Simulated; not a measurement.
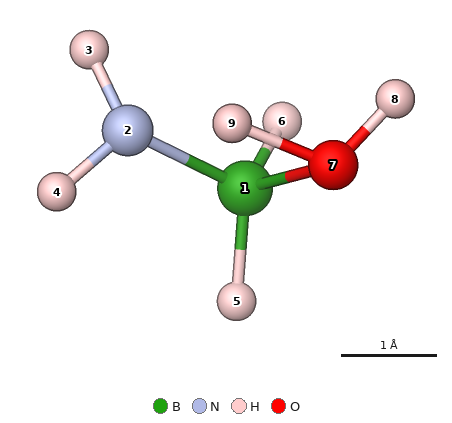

*The starting structure (ball-and-stick view, seen at a tilt; atoms are numbered from 1 in the order of the input).*

BNH₆O: molecular dynamics (part 1 of 3)

System: BNH₆O.
Method: RKS B3LYP/def2-SVP.

It belongs to a series of runs on one base structure; here: dynamics from the highest image of the converged band. Figures and captions count atoms from 1; the log counts them from 0 in places.

## Input file
```yaml
crystal:
  periodic: [false, false, false]
  atoms:
    - { symbol: B, position_ang: [-0.038801, 0.216692, 0.247197] }
    - { symbol: "N", position_ang: [-0.002735, 0.06174, 1.810471] }
    - { symbol: H, position_ang: [-0.739588, -0.49759, 2.235846] }
    - { symbol: H, position_ang: [0.892875, -0.190069, 2.225066] }
    - { symbol: H, position_ang: [1.025423, 0.00563, -0.290519] }
    - { symbol: H, position_ang: [-1.031669, -0.27626, -0.254931] }
    - { symbol: O, position_ang: [-0.246085, 1.819957, 0.406414] }
    - { symbol: H, position_ang: [-1.134066, 2.089964, 0.133641] }
    - { symbol: H, position_ang: [-0.234955, 1.369637, 1.494616] }
basis:
  gaussian: { orbitals: def2-SVP }
hamiltonian:
  xc: b3lyp
md:
  timestep: 0.5
  n_steps: 200
  ensemble: nve
  temperature: 100.0
  initial_velocities: maxwell_boltzmann
  seed: 6377
```

Machine: 1 thread of Arm Neoverse V1, 24 GiB of memory available, shared host.

Run as:
```bash
dft run input.yaml --threads 1 --pin off --max-ram 2048MiB --backend cpu --events-out ev --progress --plain --runs-dir out
```

## The program's output
```
Engine: dft, aarch64-unknown-linux-gnu
Functional definition: B3LYP
  parameter a0 = 0.2
  parameter ax = 0.72
  parameter ac = 0.81
  exchange = (1 - a0 - ax)*slater_x + ax*b88_x + a0*exact_x
  correlation = (1 - ac)*vwn_rpa_c + ac*lyp_c
797 factors; integrals over basis functions are off by at most 4.6e-4 eV
mean field evaluation 1: about -4301.6689 eV, gradient 5.8e1 eV
mean field evaluation 2: about -4295.2877 eV, gradient 8.1e1 eV
mean field evaluation 4: about -4308.4134 eV, gradient 2.5e0 eV
mean field evaluation 8: about -4308.4197 eV, gradient 2.7e-2 eV
mean field -4308.41967220 eV, -158.3315026017 hartree, gradient 8.1e-5 eV, S^2 0.000000; 0 other end points of the search recorded, 0 dependent functions left out
the calculation of the forces begins
reference -4308.41988916 eV, -158.3315105747 hartree; 13, 13 occupied and 59, 59 virtual orbitals, 797 factors
md step     0: t =     0.00 fs  T =   100.0 K  F+E_penalty+E_count = -4308.41967220 eV  E_kin = 0.090482 eV  conserved = -4308.32919020 eV  (22 SCF iters)
these checks for a lower state are left out or cut short: starts, cluster_reference, orbital_swaps, neighbouring_geometries, increment
797 factors; integrals over basis functions are off by at most 4.5e-4 eV
mean field evaluation 16: about -4308.4161 eV, gradient 5.2e-2 eV
mean field -4308.41612964 eV, -158.3313724148 hartree, gradient 5.0e-5 eV, S^2 0.000000; 0 other end points of the search recorded, 0 dependent functions left out
the calculation of the forces begins
reference -4308.41634659 eV, -158.3313803876 hartree; 13, 13 occupied and 59, 59 virtual orbitals, 797 factors
md step     1: t =     0.50 fs  T =    96.2 K  F+E_penalty+E_count = -4308.41612964 eV  E_kin = 0.087011 eV  conserved = -4308.32911899 eV  (25 SCF iters)
[... from here on the SCF iterations and repeated set-up lines of each step are left out, up to the last step ...]
md step     2: t =     1.00 fs  T =    86.1 K  F+E_penalty+E_count = -4308.40686518 eV  E_kin = 0.077917 eV  conserved = -4308.32894860 eV  (25 SCF iters)
md step     3: t =     1.50 fs  T =    72.7 K  F+E_penalty+E_count = -4308.39453387 eV  E_kin = 0.065793 eV  conserved = -4308.32874107 eV  (24 SCF iters)
md step     4: t =     2.00 fs  T =    59.5 K  F+E_penalty+E_count = -4308.38239289 eV  E_kin = 0.053831 eV  conserved = -4308.32856155 eV  (25 SCF iters)
md step     5: t =     2.50 fs  T =    49.5 K  F+E_penalty+E_count = -4308.37326861 eV  E_kin = 0.044809 eV  conserved = -4308.32845994 eV  (25 SCF iters)
md step     6: t =     3.00 fs  T =    44.5 K  F+E_penalty+E_count = -4308.36876227 eV  E_kin = 0.040303 eV  conserved = -4308.32845907 eV  (24 SCF iters)
md step     7: t =     3.50 fs  T =    44.6 K  F+E_penalty+E_count = -4308.36889112 eV  E_kin = 0.040342 eV  conserved = -4308.32854908 eV  (25 SCF iters)
md step     8: t =     4.00 fs  T =    48.1 K  F+E_penalty+E_count = -4308.37225411 eV  E_kin = 0.043565 eV  conserved = -4308.32868884 eV  (25 SCF iters)
md step     9: t =     4.50 fs  T =    52.9 K  F+E_penalty+E_count = -4308.37669132 eV  E_kin = 0.047875 eV  conserved = -4308.32881646 eV  (25 SCF iters)
md step    10: t =     5.00 fs  T =    56.8 K  F+E_penalty+E_count = -4308.38025628 eV  E_kin = 0.051385 eV  conserved = -4308.32887095 eV  (25 SCF iters)
md step    11: t =     5.50 fs  T =    58.9 K  F+E_penalty+E_count = -4308.38215208 eV  E_kin = 0.053331 eV  conserved = -4308.32882104 eV  (25 SCF iters)
md step    12: t =     6.00 fs  T =    60.2 K  F+E_penalty+E_count = -4308.38318388 eV  E_kin = 0.054495 eV  conserved = -4308.32868898 eV  (25 SCF iters)
md step    13: t =     6.50 fs  T =    62.8 K  F+E_penalty+E_count = -4308.38538903 eV  E_kin = 0.056842 eV  conserved = -4308.32854717 eV  (25 SCF iters)
md step    14: t =     7.00 fs  T =    69.0 K  F+E_penalty+E_count = -4308.39092218 eV  E_kin = 0.062444 eV  conserved = -4308.32847795 eV  (25 SCF iters)
md step    15: t =     7.50 fs  T =    79.9 K  F+E_penalty+E_count = -4308.40081475 eV  E_kin = 0.072298 eV  conserved = -4308.32851710 eV  (25 SCF iters)
md step    16: t =     8.00 fs  T =    94.8 K  F+E_penalty+E_count = -4308.41444360 eV  E_kin = 0.085817 eV  conserved = -4308.32862630 eV  (24 SCF iters)
md step    17: t =     8.50 fs  T =   112.1 K  F+E_penalty+E_count = -4308.43011081 eV  E_kin = 0.101391 eV  conserved = -4308.32871965 eV  (23 SCF iters)
md step    18: t =     9.00 fs  T =   130.0 K  F+E_penalty+E_count = -4308.44634814 eV  E_kin = 0.117628 eV  conserved = -4308.32872021 eV  (23 SCF iters)
md step    19: t =     9.50 fs  T =   148.6 K  F+E_penalty+E_count = -4308.46310310 eV  E_kin = 0.134499 eV  conserved = -4308.32860376 eV  (24 SCF iters)
md step    20: t =    10.00 fs  T =   169.9 K  F+E_penalty+E_count = -4308.48215118 eV  E_kin = 0.153748 eV  conserved = -4308.32840338 eV  (24 SCF iters)
md step    21: t =    10.50 fs  T =   197.2 K  F+E_penalty+E_count = -4308.50662736 eV  E_kin = 0.178438 eV  conserved = -4308.32818900 eV  (24 SCF iters)
md step    22: t =    11.00 fs  T =   234.2 K  F+E_penalty+E_count = -4308.53997427 eV  E_kin = 0.211932 eV  conserved = -4308.32804260 eV  (24 SCF iters)
md step    23: t =    11.50 fs  T =   283.6 K  F+E_penalty+E_count = -4308.58469234 eV  E_kin = 0.256650 eV  conserved = -4308.32804256 eV  (24 SCF iters)
md step    24: t =    12.00 fs  T =   345.8 K  F+E_penalty+E_count = -4308.64115625 eV  E_kin = 0.312899 eV  conserved = -4308.32825688 eV  (24 SCF iters)
md step    25: t =    12.50 fs  T =   417.7 K  F+E_penalty+E_count = -4308.70663742 eV  E_kin = 0.377905 eV  conserved = -4308.32873230 eV  (24 SCF iters)
md step    26: t =    13.00 fs  T =   492.1 K  F+E_penalty+E_count = -4308.77471625 eV  E_kin = 0.445253 eV  conserved = -4308.32946307 eV  (24 SCF iters)
md step    27: t =    13.50 fs  T =   558.4 K  F+E_penalty+E_count = -4308.83556711 eV  E_kin = 0.505246 eV  conserved = -4308.33032129 eV  (24 SCF iters)
md step    28: t =    14.00 fs  T =   604.6 K  F+E_penalty+E_count = -4308.87807525 eV  E_kin = 0.547095 eV  conserved = -4308.33098075 eV  (24 SCF iters)
md step    29: t =    14.50 fs  T =   623.1 K  F+E_penalty+E_count = -4308.89472235 eV  E_kin = 0.563769 eV  conserved = -4308.33095315 eV  (24 SCF iters)
md step    30: t =    15.00 fs  T =   617.2 K  F+E_penalty+E_count = -4308.88835478 eV  E_kin = 0.558425 eV  conserved = -4308.32993017 eV  (23 SCF iters)
md step    31: t =    15.50 fs  T =   605.0 K  F+E_penalty+E_count = -4308.87575018 eV  E_kin = 0.547405 eV  conserved = -4308.32834528 eV  (24 SCF iters)
md step    32: t =    16.00 fs  T =   611.4 K  F+E_penalty+E_count = -4308.88058375 eV  E_kin = 0.553175 eV  conserved = -4308.32740886 eV  (24 SCF iters)
md step    33: t =    16.50 fs  T =   650.2 K  F+E_penalty+E_count = -4308.91632156 eV  E_kin = 0.588297 eV  conserved = -4308.32802499 eV  (24 SCF iters)
md step    34: t =    17.00 fs  T =   712.0 K  F+E_penalty+E_count = -4308.97398790 eV  E_kin = 0.644246 eV  conserved = -4308.32974140 eV  (24 SCF iters)
md step    35: t =    17.50 fs  T =   770.6 K  F+E_penalty+E_count = -4309.02852267 eV  E_kin = 0.697250 eV  conserved = -4308.33127247 eV  (24 SCF iters)
md step    36: t =    18.00 fs  T =   801.4 K  F+E_penalty+E_count = -4309.05687343 eV  E_kin = 0.725081 eV  conserved = -4308.33179274 eV  (24 SCF iters)
md step    37: t =    18.50 fs  T =   794.7 K  F+E_penalty+E_count = -4309.05040871 eV  E_kin = 0.719067 eV  conserved = -4308.33134136 eV  (24 SCF iters)
md step    38: t =    19.00 fs  T =   756.8 K  F+E_penalty+E_count = -4309.01518636 eV  E_kin = 0.684802 eV  conserved = -4308.33038394 eV  (24 SCF iters)
md step    39: t =    19.50 fs  T =   703.1 K  F+E_penalty+E_count = -4308.96549467 eV  E_kin = 0.636135 eV  conserved = -4308.32935991 eV  (24 SCF iters)
md step    40: t =    20.00 fs  T =   650.6 K  F+E_penalty+E_count = -4308.91719132 eV  E_kin = 0.588661 eV  conserved = -4308.32853032 eV  (24 SCF iters)
md step    41: t =    20.50 fs  T =   613.9 K  F+E_penalty+E_count = -4308.88344586 eV  E_kin = 0.555439 eV  conserved = -4308.32800712 eV  (24 SCF iters)
md step    42: t =    21.00 fs  T =   602.2 K  F+E_penalty+E_count = -4308.87271913 eV  E_kin = 0.544894 eV  conserved = -4308.32782524 eV  (24 SCF iters)
md step    43: t =    21.50 fs  T =   618.9 K  F+E_penalty+E_count = -4308.88802395 eV  E_kin = 0.560029 eV  conserved = -4308.32799452 eV  (24 SCF iters)
md step    44: t =    22.00 fs  T =   661.1 K  F+E_penalty+E_count = -4308.92669608 eV  E_kin = 0.598172 eV  conserved = -4308.32852379 eV  (24 SCF iters)
md step    45: t =    22.50 fs  T =   719.4 K  F+E_penalty+E_count = -4308.98033859 eV  E_kin = 0.650930 eV  conserved = -4308.32940844 eV  (23 SCF iters)
md step    46: t =    23.00 fs  T =   778.7 K  F+E_penalty+E_count = -4309.03516076 eV  E_kin = 0.704590 eV  conserved = -4308.33057055 eV  (24 SCF iters)
md step    47: t =    23.50 fs  T =   819.9 K  F+E_penalty+E_count = -4309.07363169 eV  E_kin = 0.741883 eV  conserved = -4308.33174910 eV  (23 SCF iters)
md step    48: t =    24.00 fs  T =   825.1 K  F+E_penalty+E_count = -4309.07900652 eV  E_kin = 0.746603 eV  conserved = -4308.33240319 eV  (23 SCF iters)
md step    49: t =    24.50 fs  T =   786.8 K  F+E_penalty+E_count = -4309.04379752 eV  E_kin = 0.711958 eV  conserved = -4308.33183992 eV  (22 SCF iters)
md step    50: t =    25.00 fs  T =   718.1 K  F+E_penalty+E_count = -4308.97956550 eV  E_kin = 0.649719 eV  conserved = -4308.32984642 eV  (23 SCF iters)
md step    51: t =    25.50 fs  T =   653.2 K  F+E_penalty+E_count = -4308.91848335 eV  E_kin = 0.590988 eV  conserved = -4308.32749551 eV  (23 SCF iters)
md step    52: t =    26.00 fs  T =   629.5 K  F+E_penalty+E_count = -4308.89631039 eV  E_kin = 0.569586 eV  conserved = -4308.32672415 eV  (23 SCF iters)
md step    53: t =    26.50 fs  T =   658.9 K  F+E_penalty+E_count = -4308.92450085 eV  E_kin = 0.596223 eV  conserved = -4308.32827811 eV  (23 SCF iters)
md step    54: t =    27.00 fs  T =   717.3 K  F+E_penalty+E_count = -4308.97980948 eV  E_kin = 0.649058 eV  conserved = -4308.33075137 eV  (23 SCF iters)
md step    55: t =    27.50 fs  T =   764.6 K  F+E_penalty+E_count = -4309.02407902 eV  E_kin = 0.691788 eV  conserved = -4308.33229085 eV  (23 SCF iters)
md step    56: t =    28.00 fs  T =   772.8 K  F+E_penalty+E_count = -4309.03150437 eV  E_kin = 0.699213 eV  conserved = -4308.33229170 eV  (23 SCF iters)
md step    57: t =    28.50 fs  T =   738.2 K  F+E_penalty+E_count = -4308.99915033 eV  E_kin = 0.667902 eV  conserved = -4308.33124834 eV  (22 SCF iters)
md step    58: t =    29.00 fs  T =   675.3 K  F+E_penalty+E_count = -4308.94092045 eV  E_kin = 0.611036 eV  conserved = -4308.32988480 eV  (24 SCF iters)
md step    59: t =    29.50 fs  T =   605.9 K  F+E_penalty+E_count = -4308.87689250 eV  E_kin = 0.548206 eV  conserved = -4308.32868641 eV  (23 SCF iters)
md step    60: t =    30.00 fs  T =   550.0 K  F+E_penalty+E_count = -4308.82549581 eV  E_kin = 0.497628 eV  conserved = -4308.32786796 eV  (24 SCF iters)
md step    61: t =    30.50 fs  T =   521.8 K  F+E_penalty+E_count = -4308.79965536 eV  E_kin = 0.472167 eV  conserved = -4308.32748810 eV  (24 SCF iters)
md step    62: t =    31.00 fs  T =   528.2 K  F+E_penalty+E_count = -4308.80547147 eV  E_kin = 0.477920 eV  conserved = -4308.32755098 eV  (23 SCF iters)
md step    63: t =    31.50 fs  T =   567.9 K  F+E_penalty+E_count = -4308.84195052 eV  E_kin = 0.513892 eV  conserved = -4308.32805831 eV  (23 SCF iters)
md step    64: t =    32.00 fs  T =   632.2 K  F+E_penalty+E_count = -4308.90100168 eV  E_kin = 0.571996 eV  conserved = -4308.32900561 eV  (24 SCF iters)
md step    65: t =    32.50 fs  T =   704.5 K  F+E_penalty+E_count = -4308.96776627 eV  E_kin = 0.637449 eV  conserved = -4308.33031743 eV  (23 SCF iters)
md step    66: t =    33.00 fs  T =   763.2 K  F+E_penalty+E_count = -4309.02227081 eV  E_kin = 0.690548 eV  conserved = -4308.33172308 eV  (24 SCF iters)
md step    67: t =    33.50 fs  T =   786.4 K  F+E_penalty+E_count = -4309.04418370 eV  E_kin = 0.711546 eV  conserved = -4308.33263782 eV  (24 SCF iters)
md step    68: t =    34.00 fs  T =   762.3 K  F+E_penalty+E_count = -4309.02203156 eV  E_kin = 0.689749 eV  conserved = -4308.33228215 eV  (24 SCF iters)
md step    69: t =    34.50 fs  T =   700.7 K  F+E_penalty+E_count = -4308.96432989 eV  E_kin = 0.633985 eV  conserved = -4308.33034492 eV  (24 SCF iters)
md step    70: t =    35.00 fs  T =   635.1 K  F+E_penalty+E_count = -4308.90253356 eV  E_kin = 0.574659 eV  conserved = -4308.32787475 eV  (24 SCF iters)
md step    71: t =    35.50 fs  T =   604.9 K  F+E_penalty+E_count = -4308.87425411 eV  E_kin = 0.547355 eV  conserved = -4308.32689899 eV  (24 SCF iters)
md step    72: t =    36.00 fs  T =   625.3 K  F+E_penalty+E_count = -4308.89403588 eV  E_kin = 0.565769 eV  conserved = -4308.32826705 eV  (23 SCF iters)
md step    73: t =    36.50 fs  T =   675.1 K  F+E_penalty+E_count = -4308.94146054 eV  E_kin = 0.610863 eV  conserved = -4308.33059771 eV  (25 SCF iters)
md step    74: t =    37.00 fs  T =   716.6 K  F+E_penalty+E_count = -4308.98047721 eV  E_kin = 0.648434 eV  conserved = -4308.33204285 eV  (24 SCF iters)
md step    75: t =    37.50 fs  T =   723.4 K  F+E_penalty+E_count = -4308.98655401 eV  E_kin = 0.654521 eV  conserved = -4308.33203288 eV  (24 SCF iters)
md step    76: t =    38.00 fs  T =   691.5 K  F+E_penalty+E_count = -4308.95672804 eV  E_kin = 0.625640 eV  conserved = -4308.33108815 eV  (24 SCF iters)
md step    77: t =    38.50 fs  T =   633.6 K  F+E_penalty+E_count = -4308.90322960 eV  E_kin = 0.573320 eV  conserved = -4308.32990952 eV  (24 SCF iters)
md step    78: t =    39.00 fs  T =   568.4 K  F+E_penalty+E_count = -4308.84317673 eV  E_kin = 0.514262 eV  conserved = -4308.32891494 eV  (24 SCF iters)
md step    79: t =    39.50 fs  T =   512.3 K  F+E_penalty+E_count = -4308.79177028 eV  E_kin = 0.463528 eV  conserved = -4308.32824268 eV  (24 SCF iters)
md step    80: t =    40.00 fs  T =   477.1 K  F+E_penalty+E_count = -4308.75960298 eV  E_kin = 0.431700 eV  conserved = -4308.32790287 eV  (24 SCF iters)
md step    81: t =    40.50 fs  T =   468.8 K  F+E_penalty+E_count = -4308.75210069 eV  E_kin = 0.424208 eV  conserved = -4308.32789295 eV  (24 SCF iters)
md step    82: t =    41.00 fs  T =   487.6 K  F+E_penalty+E_count = -4308.76939209 eV  E_kin = 0.441157 eV  conserved = -4308.32823473 eV  (24 SCF iters)
md step    83: t =    41.50 fs  T =   527.2 K  F+E_penalty+E_count = -4308.80600906 eV  E_kin = 0.477061 eV  conserved = -4308.32894831 eV  (23 SCF iters)
md step    84: t =    42.00 fs  T =   575.6 K  F+E_penalty+E_count = -4308.85080245 eV  E_kin = 0.520823 eV  conserved = -4308.32997979 eV  (23 SCF iters)
md step    85: t =    42.50 fs  T =   615.7 K  F+E_penalty+E_count = -4308.88816774 eV  E_kin = 0.557071 eV  conserved = -4308.33109707 eV  (23 SCF iters)
md step    86: t =    43.00 fs  T =   630.2 K  F+E_penalty+E_count = -4308.90206847 eV  E_kin = 0.570258 eV  conserved = -4308.33181012 eV  (23 SCF iters)
md step    87: t =    43.50 fs  T =   610.3 K  F+E_penalty+E_count = -4308.88371847 eV  E_kin = 0.552227 eV  conserved = -4308.33149141 eV  (23 SCF iters)
md step    88: t =    44.00 fs  T =   564.3 K  F+E_penalty+E_count = -4308.84052876 eV  E_kin = 0.510615 eV  conserved = -4308.32991387 eV  (22 SCF iters)
md step    89: t =    44.50 fs  T =   519.7 K  F+E_penalty+E_count = -4308.79817822 eV  E_kin = 0.470248 eV  conserved = -4308.32792975 eV  (23 SCF iters)
```

Timing: the B3LYP/def2-SVP dynamics run behind this (9 atoms in its input) took 6.4 min (wall time) on one thread of Arm Neoverse V1. The machine was shared with other jobs. The program was a development build.
